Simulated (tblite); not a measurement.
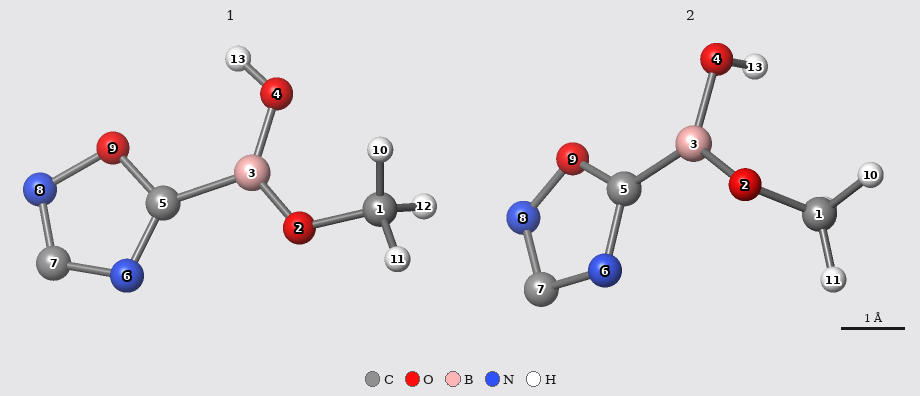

Two geometries of C$_{3}$H$_{4}$BN$_{2}$O$_{3}$ (multiplicity 2), drawn at one scale. One is the start of a relaxation, the other its converged end. The picture is a ball-and-stick view, seen at a tilt.

These are results of tblite 0.8.0, GFN2-xTB geometry optimisation, gas phase, not measurements. 

Which geometry has the lower energy?

Answer. Structure 1 is the relaxed one. O2 moves most after the best rigid fit: 1.09 Å. By element the largest moves are O 1.09 Å, H 1.07 Å, B 0.73 Å, N 0.63 Å, C 0.61 Å. Near-neighbour distances that change, for instance: B3–O4 1.474 → 1.351 Å, O2–B3 1.445 → 1.331 Å, N8–O9 1.304 → 1.384 Å, O4–H13 1.026 → 0.957 Å. Bond angles that change, for instance: N6–C7–N8 105.2° → 116.3°, B3–O4–H13 106.5° → 117.0°, B3–C5–O9 129.0° → 118.6°. Among other motions, torsion angles change about B3–O4 by about 85°, O2–B3 by about 80°, C1–O2 by about 65°. After 95 geometry steps the energy has fallen by 212.2 kJ/mol. Cost: 0.46 s on 1 thread of Arm Neoverse V2, on a shared host.
